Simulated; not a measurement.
# Quasiparticle gap of AlN (honeycomb bilayer)

Wanted: the gap of AlN (honeycomb bilayer) with a many-body correction, and the time that it takes.

Method: PBE, then G0W0 on it, plane waves, PAW.

### Step 1. The structure

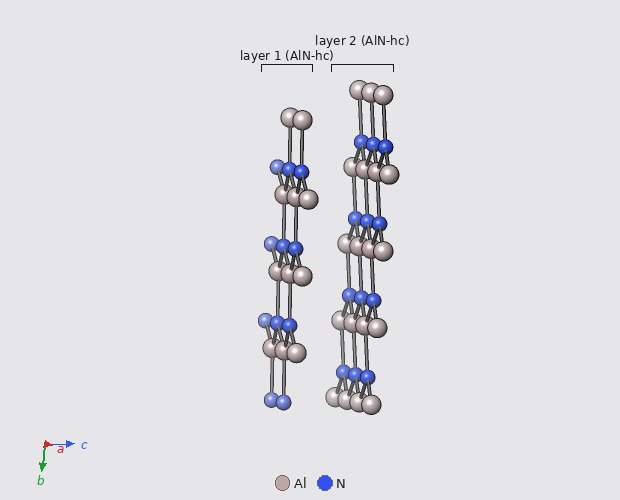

The starting structure, seen from the side, with the c axis across the page (aluminium light grey, nitrogen blue). 2×3×1 cells are drawn. Some periodic images of atoms are drawn too.

The cell holds 4 atoms: 2 Al and 2 N. Cell: a = 3.133 Å, b = 3.133 Å, c = 28.700 Å, α = 90.0°, β = 90.0°, γ = 120.0°. Regions: layer 1 (AlN-hc), 2 atoms (1 Al and 1 N); layer 2 (AlN-hc), 2 atoms (1 Al and 1 N). Vacuum lies along c.

The structure was relaxed with PBE-D3(BJ). The runs that relaxed it are not among those shown. The Coulomb interaction is cut off across the vacuum.

### Step 2. The PBE band structure

Levels along a band path and on the mesh show where this functional puts the band edges.

This step: DFT, PBE, plane waves, PAW; PAW set soft_1.

input.yaml

```yaml
crystal:
  lattice:
    - [3.1334358413, 0.0, 0.0]
    - [-1.5667179207, 2.7136350397, 0.0]
    - [0.0, 0.0, 28.7]
  atoms:
    - { symbol: Al, position: [0.3333333333, 0.6666666667, 0.4535236437] }
    - { symbol: "N", position: [0.6666666667, 0.3333333333, 0.4522957328] }
    - { symbol: Al, position: [0.6666666667, 0.3333333333, 0.5449630807] }
    - { symbol: "N", position: [0.0, 0.0, 0.5477042672] }
  periodic: [true, true, false]
kpoints:
  mp_grid: { grid: [9, 9, 1] }
  band_path:
    path:
      - [0, 0, 0]
      - [0.5, 0, 0]
      - [0.3333333333333, 0.3333333333333, 0]
      - [0, 0, 0]
    npoints: 10
hamiltonian:
  xc: pbe
  pseudopotentials: { kind: paw, paw: { folder: soft_1 } }
scf:
  occupations: { method: fermi_dirac, width: 0.02 }
  n_extra_bands: 5
output:
  eigenvalues: true
  write_density: true
  write_potential: true
  elf: true
  volumetric_format: npy
```

Command:

```sh
$ dft run input.yaml --threads 4 --pin off --max-ram 17510MiB --backend cpu --events-out ev --progress --plain --runs-dir out
```

Numbers of over 12 decimals in the logs are rounded to 6 here.

The log of the run:

```text
scf.n_extra_bands = 5 over 8 filled bands (N_el = 16.0): the run solves 13 bands
Engine: dft, aarch64-unknown-linux-gnu
Pseudopotentials: kind: paw
Pseudopotential: Al, paw, valence charge 3, recommended cutoff 420 eV (normal), soft_1/Al.paw
Pseudopotential: N, paw, valence charge 5, recommended cutoff 420 eV (normal), soft_1/N.paw
Functional definition: PBE
  parameter kappa = 0.804
  parameter beta = 0.066725
  exchange = pbe_x(kappa = kappa, mu = beta*pi^2/3)
  correlation = pbe_c(beta = beta)
Crystal: 4 atoms, lattice volume = 244.036 Å³
Basis set: ecut = 420 eV, 4727 PW (Γ)
Bands: 13, of which v1, the nominal top of the filled ones, is band 8 counted from 1 (7 counted from 0)
Symmetry: 6 space group operations
Space group: P3m1 (ITA 156), of the structure as read, at distance tolerance 6.2e-5 Å
k-points: 12 of 81 (time reversal used)
Non-local potential: Al, projectors of the file, l = 0: 2, l = 1: 2, l = 2: 1
Non-local potential: N, projectors of the file, l = 0: 2, l = 1: 2, l = 2: 1
PAW form: soft (Blöchl's): semilocal exchange-correlation on the pseudo side does not see the compensation charge
PAW one-centre angular grid: Al, 110 points (default); XC on 64 Gauss nodes
PAW one-centre angular grid: N, 110 points (default); XC on 64 Gauss nodes
Initial density: superposition of atomic densities (neutral atoms: chi_scale 0, normalization atom)
Initial wavefunctions: pseudopotential atomic-orbital guess
Functional: x = pbe(κ = 0.804, μ = 0.219515), c = pbe(β = 0.066725)
SCF iter   1: F=—  HF=-1853.142205 eV  |F-HF|=—  |Δ(HF+E_count)|=         —  Δρ=8.18e-2  dr2=2.16e1  ethr=3.10e-3  ⟨swp⟩=12.4  Hψ=1672  notcnv=0
preconditioner: auto → none  [insulator: Δε(μ)=5.202 eV  Ē_g=14.147 eV  σ=0.020 eV  W_gap=1.00  n_scr=14 (ndim 8)  ℏωp=9.5 eV  f_vac=0.719  D(μ)=0.00/eV (n_scr^D=0)  ε∞_Penn≈1.5]
SCF iter   2: F=—  HF=-1848.051117 eV  |F-HF|=—  |Δ(HF+E_count)|=    5.09e0  Δρ=5.31e-2  dr2=5.38e0  ethr=3.10e-3  ⟨swp⟩=5.9  Hψ=682  notcnv=0  defer=12
SCF iter   3: F=—  HF=-1846.706156 eV  |F-HF|=—  |Δ(HF+E_count)|=    1.34e0  Δρ=1.30e-2  dr2=5.07e-1  ethr=3.10e-3  ⟨swp⟩=4.2  Hψ=487  notcnv=0  defer=12
SCF iter   4: F=—  HF=-1846.717031 eV  |F-HF|=—  |Δ(HF+E_count)|=   1.09e-2  Δρ=8.38e-3  dr2=6.67e-1  ethr=3.10e-3  ⟨swp⟩=4.7  Hψ=418  notcnv=0  defer=12
SCF iter   5: F=—  HF=-1846.620390 eV  |F-HF|=—  |Δ(HF+E_count)|=   9.66e-2  Δρ=2.43e-3  dr2=1.14e-1  ethr=3.10e-3  ⟨swp⟩=2.1  Hψ=289  notcnv=0  defer=12
SCF iter   6: F=—  HF=-1846.601084 eV  |F-HF|=—  |Δ(HF+E_count)|=   1.93e-2  Δρ=1.00e-3  dr2=1.75e-2  ethr=7.14e-4  ⟨swp⟩=3.9  Hψ=304  notcnv=0  defer=12
SCF iter   7: F=—  HF=-1846.598512 eV  |F-HF|=—  |Δ(HF+E_count)|=   2.57e-3  Δρ=4.16e-4  dr2=1.37e-3  ethr=1.09e-4  ⟨swp⟩=4.0  Hψ=418  notcnv=0  defer=12
SCF iter   8: F=—  HF=-1846.598255 eV  |F-HF|=—  |Δ(HF+E_count)|=   2.57e-4  Δρ=1.73e-4  dr2=2.42e-4  ethr=8.58e-6  ⟨swp⟩=3.2  Hψ=308  notcnv=0  defer=12
SCF iter   9: F=—  HF=-1846.598209 eV  |F-HF|=—  |Δ(HF+E_count)|=   4.66e-5  Δρ=3.89e-5  dr2=5.49e-6  ethr=1.51e-6  ⟨swp⟩=2.7  Hψ=252  notcnv=0  defer=12
SCF iter  10: F=—  HF=-1846.598214 eV  |F-HF|=—  |Δ(HF+E_count)|=   5.35e-6  Δρ=1.07e-5  dr2=1.30e-7  ethr=3.43e-8  ⟨swp⟩=2.6  Hψ=283  notcnv=0  defer=12
SCF iter  11: F=-1846.598214 eV  HF=-1846.598214 eV  |F-HF|=2.13e-8  |Δ(HF+E_count)|=   8.32e-8  Δρ=3.51e-6  dr2=3.19e-8  ethr=6.25e-10  ⟨swp⟩=13.9  Hψ=1210  notcnv=0
SCF 1 converged in 11 iterations: F = -1846.598214 eV  dr2 = 3.19e-8
  greatest PAW one-centre occupation: 0.793 electrons in one spin orbital (limit 2), on the N atom at site 1 (counted from 0), in its partial waves of l = 0
NSCF: frozen V_eff on 31 k-points
WARN: The output density's exchange-correlation potential varies sharply where the density is thin. Do not read a vacuum level from v_tot or v_xc, or from such a field of the output density. On a cell that repeats whose density bears no net charge and no dipole along the vacuum's axis use v_es (v_loc + v_h of the components); under efield.dipole_correction with no amplitude use v_es + v_field, which holds any externa [...]
SCF converged after 11 iterations
Free energy (F): -1846.598214 eV
Harris-Foulkes:  -1846.598214 eV  (|F-HF|=2.13e-8)
Internal energy: -1846.598214 eV  (E = F + TS)
E sigma→0 (E₀):  -1846.598214 eV
Fermi energy:    -3.998282 eV
--- Per-component energies (eV) ---
  E_band       = -166.769398
  E_kinetic    = 307.756211
  E_local      = -15529.551223  (includes V_loc(G=0)·N_el)
  E_nonlocal   = 90.103318
  E_hartree    = 7611.764498
  E_xc         = -195.575351
  E_vxc        = -210.431414  (∫ρ·V_xc dr)
  E_paw        = -1195.720373  (= ΣΔE_a)
  E_vpaw       = -48.177731  (= ΣTr[D̂ρ^β])
  E_aug_tail   = 0.001742  (compensation charges beyond the density's cutoff)
  E_ewald      = 7064.622965
  E_smearing   = -0.000000  (= −TS)
  E_closure    = -0.000000  (closes the sum)
  Σ components = -1846.598214   (vs F -1846.598214, Δ=0.00e0)
--- Band table (eV; the first three rows and the last of 12) ---
  k-point 0: bands = [... 4 lower, -6.7531, -6.4758, -5.9961, -5.9961, -2.6946, -0.9546 (-0.9574°), -0.2196, 0.3667, ... 1 higher]
  k-point 1: bands = [... 4 lower, -6.8578, -6.6672, -6.1877, -6.0873, -2.2065 (-2.2065°), -0.7133 (-0.7156°), 0.0368, 0.6025, ... 1 higher]
  k-point 2: bands = [... 4 lower, -7.7167, -7.1060, -6.3058, -5.8699, -1.2987 (-1.2987°), -0.1951 (-0.1955°), 0.6375, 1.0303, ... 1 higher]
  k-point 11: bands = [... 4 lower, -9.2715, -8.8077, -6.2681, -5.3487, -0.6420, 1.4498, 1.7829, 2.7757, ... 1 higher]
  ° read free of the cell's end (the report's vacuum.weakly_bound_levels)
```

Elapsed: 3.3 s, on 4 threads of Arm Neoverse V1, shared host; peak memory 0.42 GiB; 12 s of CPU time.

The column dr2 measures how far the density is from self-consistency, as an energy; F and HF (Harris–Foulkes) agree once it is small.

Numbers from this step:

| Quantity | Value |
| --- | --- |
| filled bands | 8 |
| gap | 2.641 eV |
| valence top at | k = (0.267, 0.267, 0.000) |
| conduction bottom at | Γ |
| least direct gap | 3.302 eV |
| cell height | 28.70 Å |
| thickness between outer atoms | 2.738 Å |
| ionisation potential (top face) | 5.808 eV |
| electron affinity (top face) | 3.168 eV |

Over mesh and path the gap is 2.641 eV, from k = (0.267, 0.267, 0.000) to k = Γ. The least direct gap found is 3.302 eV, at k = Γ. On the 9×9×1 mesh alone the same run gives 2.654 eV, so that mesh misses an edge of PBE: 2.654 − 2.641 = +0.013 eV. The program's warnings for this run: xc potential rough in thin density.

The electronic bands at the labelled points (eV, zero at the top of the highest nominally filled band; v1 is the highest filled band, c1 the lowest empty one):

```csv
point,v4,v3,v2,v1,c1,c2,c3,c4
Γ,-1.42,-1.14,-0.66,-0.66,2.64,4.38,5.12,5.70
M,-2.21,-1.41,-1.36,-0.18,4.04,5.37,6.76,7.02
K,-3.94,-3.47,-0.93,-0.01,4.69,6.78,7.12,8.11
Γ,-1.42,-1.14,-0.66,-0.66,2.64,4.38,5.12,5.70
```

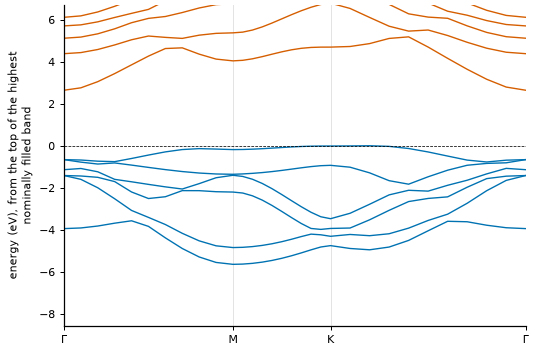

Electronic bands along the path; lines of filled and empty bands in two colours.

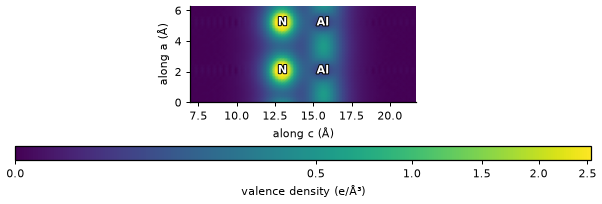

Valence density in the ca plane at fractional y = 0.333, with atoms of N and Al within 0.2 Å of it. It is the smooth field of the valence electrons, not physical close to the nuclei. The colour scale is stretched toward low values. The far vacuum is left out of the map.

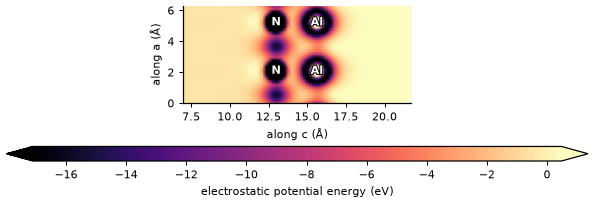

Electrostatic potential energy in the ca plane at fractional y = 0.333, with atoms of N and Al within 0.2 Å of it. With pseudopotentials it is smooth inside the atoms' cores, unlike the true potential. The far vacuum is left out of the map.

### Step 3. G0W0 on the 6×6×1 mesh

G0W0 replaces the xc potential by a self-energy built once from the orbitals of the start. Levels are corrected in the window of bands that the input names, at points of the mesh.

This step: G0W0 on PBE, plane waves, PAW; PAW set soft_1.

input.yaml, the sections that differ from step 2:

```yaml
kpoints:
  mp_grid: { grid: [6, 6, 1] }
scf:
  occupations: { method: fixed }
  convergence: { dr2_threshold: 1.0e-10 }
gw:
  n_empty_bands: 359
  ecut_chi: 75.0
  qp_bands: [v2, c2]
  qp_kpoints: band_edges
  screening: { model: contour_deformation }
# crystal, hamiltonian: as in step 2
# output: removed
```

The log of the run:

```text
[...]
Crystal: 4 atoms, lattice volume = 244.036 Å³
Basis set: ecut = 420 eV, 4727 PW (Γ)
Bands: 12, of which v1, the nominal top of the filled ones, is band 8 counted from 1 (7 counted from 0)
[... 1 set-up line as in the run before ...]
[...]
k-points: 7 of 36 (time reversal used)
[...]
SCF iter   1: F=—  HF=-1853.142239 eV  |F-HF|=—  |Δ(HF+E_count)|=         —  Δρ=8.18e-2  dr2=2.17e1  ethr=3.10e-3  ⟨swp⟩=7.0  Hψ=626  notcnv=0  defer=14
[...]
SCF iter  15: F=-1846.596737 eV  HF=-1846.596737 eV  |F-HF|=4.55e-13  |Δ(HF+E_count)|=  2.64e-11  Δρ=4.29e-8  dr2=5.89e-12  ethr=1.00e-12  ⟨swp⟩=2.0  Hψ=147  notcnv=0
SCF 1 converged in 15 iterations: F = -1846.596737 eV  dr2 = 5.89e-12
[...]
NSCF: frozen V_eff on 7 k-points
G₀W₀ screening: q 1/7
[... further progress lines ...]
SCF converged after 15 iterations
Free energy (F): -1846.596737 eV
[...]
Internal energy: -1846.596737 eV  (E = F + TS)
E sigma→0 (E₀):  -1846.596737 eV
Fermi energy:    -5.347145 eV
[...]
--- Band table (eV; the first three rows and the last of 7) ---
  k-point 0: bands = [... 4 lower, -6.7518, -6.4746, -5.9941, -5.9941, -2.6938, -0.9540 (-0.9569°), -0.2193, 0.3670]
  k-point 1: bands = [... 4 lower, -7.2093, -6.9708, -6.1855, -6.0437, -1.7648 (-1.7648°), -0.4563 (-0.4577°), 0.3223, 0.8407]
  k-point 2: bands = [... 4 lower, -7.5774, -7.3620, -6.5335, -5.5466, -0.6192, -0.2560, 0.9331, 1.8747]
  k-point 6: bands = [... 4 lower, -9.2699, -8.8061, -6.2670, -5.3471, -0.6411, 1.4507, 1.7837, 2.7762]
  ° read free of the cell's end (the report's vacuum.weakly_bound_levels)
--- G₀W₀: contour deformation, 6 samples at zero and on the imaginary axis and 2 off it, 36 q-points, 359 empty bands' worth ---
  eigenvalues of the whole cell's RPA ε∞ on this k-mesh (on a slab, of 1 + 4πα/V) = 1.1649, 1.7367, 1.7367; static W/v taken at q = 0 is 0.703806
  bands read: the sum over 367 bands ends inside a degenerate multiplet in 1 slot, whose members it reads at an even weight; the widest, k=0: bands 367 to 368 (counted from 1) at 1/2 each
  gw.qp_kpoints: band_edges: 7 of 7 stored k-points solved, in 1 pass; an edge of the gap read off the rows below is read off those points alone
    ik  band        ε_KS         Σx   Σc(E_QP)       V_xc       Z   E_QP_lin       E_QP  E_QP is
     0     7     -5.9941   -22.0436     3.3702   -17.7606  0.7590    -6.9215    -6.9068  root
     0     8     -5.9941   -22.0436     3.3702   -17.7606  0.7590    -6.9215    -6.9068  root
     0     9     -2.6938    -6.2887    -2.6294    -9.7781  0.8295    -1.8253    -1.8338  root
     0    10     -0.9540    -3.7883    -1.8052    -6.2847  0.8620    -0.2569    -0.2629  root
     1     7     -6.1855   -21.9985     3.4050   -17.6486  0.7577    -7.1466    -7.1303  root
     1     8     -6.0437   -18.5790     2.8094   -14.6954  0.7591    -7.1415    -7.1179  root
     1     9     -1.7648    -5.9124    -2.5341    -9.3316  0.8286    -0.8697    -0.8797  root
     1    10     -0.4563    -4.2258    -2.0979    -7.1006  0.8476     0.3294     0.3207  root
     2     7     -6.5335   -21.9436     3.4782   -17.4660  0.7552    -7.5522    -7.5330  root
     2     8     -5.5466   -19.2499     2.8132   -15.4450  0.7583    -6.5572    -6.5383  root
     2     9     -0.6192    -5.4940    -3.1650    -9.6366  0.8152     0.3731     0.3584  root
     2    10     -0.2560    -5.9348    -3.2882   -10.2541  0.8094     0.7925     0.7750  root
     3     7     -6.6930   -21.9261     3.5128   -17.3908  0.7540    -7.7360    -7.7154  root
     3     8     -5.5176   -19.1816     2.8393   -15.3519  0.7554    -6.5274    -6.5079  root
     3     9     -1.2958    -5.8925    -3.3807   -10.2319  0.8138    -0.3248    -0.3371  root
     3    10      0.0372    -5.3523    -3.4764    -9.8611  0.8114     1.0878     1.0695  root
     4     7     -6.8106   -21.5180     3.4762   -17.0072  0.7526    -7.8673    -7.8452  root
     4     8     -5.6304   -19.1104     2.8012   -15.3016  0.7592    -6.6575    -6.6380  root
     4     9     -0.6400    -4.8960    -2.6796    -8.4729  0.8255     0.2699     0.2573  root
     4    10      0.1719    -6.2750    -3.1685   -10.5094  0.8057     1.2579     1.2376  root
     5     7     -6.7701   -19.0917     3.0073   -14.9816  0.7535    -7.9004    -7.8728  root
     5     8     -5.3804   -19.5835     2.8588   -15.7651  0.7564    -6.3575    -6.3399  root
     5     9     -0.6455    -6.0875    -3.4645   -10.5659  0.8056     0.3839     0.3684  root
     5    10      0.5085    -5.1713    -3.3928    -9.5788  0.8040     1.5424     1.5231  root
     6     7     -6.2670   -19.6152     2.8695   -15.7219  0.7606    -7.3097    -7.2907  root
     6     8     -5.3471   -19.5987     2.9290   -15.7024  0.7535    -6.3329    -6.3144  root
     6     9     -0.6411    -5.5649    -3.6214   -10.1597  0.8054     0.3468     0.3322  root
     6    10      1.4507    -5.1728    -3.7559    -9.9545  0.8001     2.4981     2.4764  root
```

Run time: 1.7 min. Hardware: 4 threads; peak memory 2.7 GiB; 6.5 min of CPU time.

This step gave:

```
bands summed                                    : 367
plane waves in the screening matrix             : 353
q-points in the mesh                            : 36
G0W0 gap over the corrected points              : 4.481 eV
k of the valence top                            : 0.3333, 0.3333, 0
k of the conduction bottom                      : 0, 0, 0
starting gap on the mesh                        : 2.653 eV
Z at the valence top                            : 0.7535
Z at the conduction bottom                      : 0.8295
least direct G0W0 gap over the corrected points : 5.073 eV
```

Over all 7 irreducible mesh points the G0W0 gap is 4.481 eV, from k = (0.333, 0.333, 0.000) to k = Γ. The PBE gap of this run on the mesh is 2.653 eV. The two states that bound the G0W0 gap lie that far apart at the start, so the correction of the gap is 4.481 − 2.653 = +1.828 eV. The start of this run differs from the step before in mesh (9×9×1 and 6×6×1).

Labels follow the order of the start: v1 is the top filled band, c1 the lowest empty one; levels that stay degenerate share a row, the window can cut a multiplet, doubted levels are not marked in this list, bands outside the window were not corrected, and the list may be a part of the corrected levels. Levels before and after the correction, in eV, zero at the valence-band top of each column:

```csv
,conduction bottom,valence top
Kohn-Sham,2.65,0.00
G0W0,4.48,0.00
```

```csv
,level,occupation,energy (eV)
Kohn-Sham,Γ v2-v1,2,-0.647
Kohn-Sham,Γ c1,0,2.653
Kohn-Sham,Γ c2,0,4.393
Kohn-Sham,(0.333 0.333 0) v2,2,-0.920
Kohn-Sham,(0.333 0.333 0) v1,2,0.000
Kohn-Sham,(0.333 0.333 0) c1,0,4.706
Kohn-Sham,(0.333 0.333 0) c2,0,6.798
G0W0,Γ v2-v1,2,-0.592
G0W0,Γ c1,0,4.481
G0W0,Γ c2,0,6.052
G0W0,(0.333 0.333 0) v2,2,-0.976
G0W0,(0.333 0.333 0) v1,2,0.000
G0W0,(0.333 0.333 0) c1,0,6.647
G0W0,(0.333 0.333 0) c2,0,8.791
```

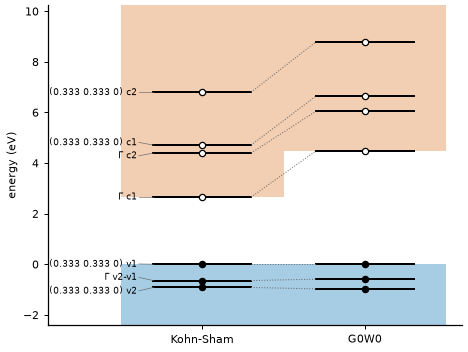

Levels before and after the correction. Shaded: valence and conduction bands. Filled marks are occupied levels, open marks empty ones.

The parts of the quasiparticle energy for the two states that bound the G0W0 gap, in eV on the run's own scale (QP = start + Σx + Σc − Vxc, with Σc at the quasiparticle energy):

```csv
edge,k,band,start,Σx,Σc,Vxc,Z,QP
valence top,"(0.333, 0.333, 0.000)",8,−5.347,−19.599,2.929,−15.702,0.753,−6.314
conduction bottom,Γ,9,−2.694,−6.289,−2.629,−9.778,0.830,−1.834
```

### Step 4. Side by side

Each gap is the least one over the points named; times are wall times on shared hosts, not benchmarks. A G0W0 time includes the run's own self-consistent start. Rows marked * are further runs, not shown as steps, whose inputs differ from the G0W0 step on the same start in the columns given; solver thresholds can differ too.

```csv
level,mesh,"files, cutoff","bands summed, screening",points,gap (eV),valence top,conduction bottom,least direct gap (eV),time
PBE,9×9×1,"soft_1 PAW, 420 eV",-,mesh and path,2.641,"(0.267, 0.267, 0.000)",Γ,3.302,3.3 s
G0W0@PBE*,6×6×1,"soft_1 PAW, 420 eV","153, 41 eV",all 7 irreducible mesh points,4.252,"(0.333, 0.333, 0.000)",Γ,4.815,19 s
G0W0@PBE,6×6×1,"soft_1 PAW, 420 eV","367, 75 eV",all 7 irreducible mesh points,4.481,"(0.333, 0.333, 0.000)",Γ,5.073,1.7 min
```

### Step 5. What came out

```
PBE gap over mesh and path                      : 2.641 eV, from k = (0.267, 0.267, 0.000) to k = Γ
G0W0@PBE gap over all 7 irreducible mesh points : 4.481 eV, from k = (0.333, 0.333, 0.000) to k = Γ
GW settings                                     : 6×6×1 mesh, 359 empty bands, screening to 75 eV, PAW set soft_1 files
known limits                                    : finite bands, screening cutoff and k mesh; no spin-orbit coupling in G0W0
```

**Reading.** Over all 7 irreducible mesh points the G0W0 gap is 4.481 eV, from k = (0.333, 0.333, 0.000) to k = Γ. The PBE gap of this run on the mesh is 2.653 eV. The two states that bound the G0W0 gap lie that far apart at the start, so the correction of the gap is 4.481 − 2.653 = +1.828 eV. The valence state moves by −6.314 − (−5.347) = −0.967 eV and the conduction state by −1.834 − (−2.694) = +0.860 eV, on the run's own scale; with 153 bands the edge states move by −0.713 and +0.886 eV, so the split between the edges depends on the bands and cutoff. Over mesh and path, PBE puts the valence top at k = (0.267, 0.267, 0.000), where no G0W0 correction was computed. The G0W0 gap over the whole zone is therefore not known from this run; at its settings it can only be equal to or under the 4.481 eV found, and no correction is carried over from another point. For the start itself the gap is 2.641 eV over mesh and path and 2.653 eV on the mesh of the G0W0 run, in runs that differ in mesh (9×9×1 and 6×6×1). From 153 bands and 41 eV to 367 bands and 75 eV the gap moves by 4.481 − 4.252 = +0.229 eV; bands and screening cutoff rise together, so their parts are not told apart. Two runs can't test a law of convergence, so the limit is not known. The G0W0 runs are scalar-relativistic. No pair of G0W0 runs that differ in the mesh alone is shown (6×6×1 is a supercell whose nearest images lie 19 Å apart), so the error from the mesh is not known here. G0W0 is shown with one set of atomic data (soft_1 PAW), so the error from the files is not known here.

[Paths, hosts, dates, memory and timing lines, banners, echoed tables and standing remarks are left out of the program output.]

[Logs are printed without paths, hosts, clocks, repeated set-up lines and the standing remarks that a program may print on its own settings, such as how far it seeks lower states.]

[Runs of the session that timed out or met a known fault of the program may be left out.]

[Cells called generated may have been cut or substituted from an entry of the Crystallography Open Database or the Materials Project.]

[Hosts, paths, dates, database ids (printed as entryN), source tags and the programs' standing remarks are cut or masked in the printed files.]
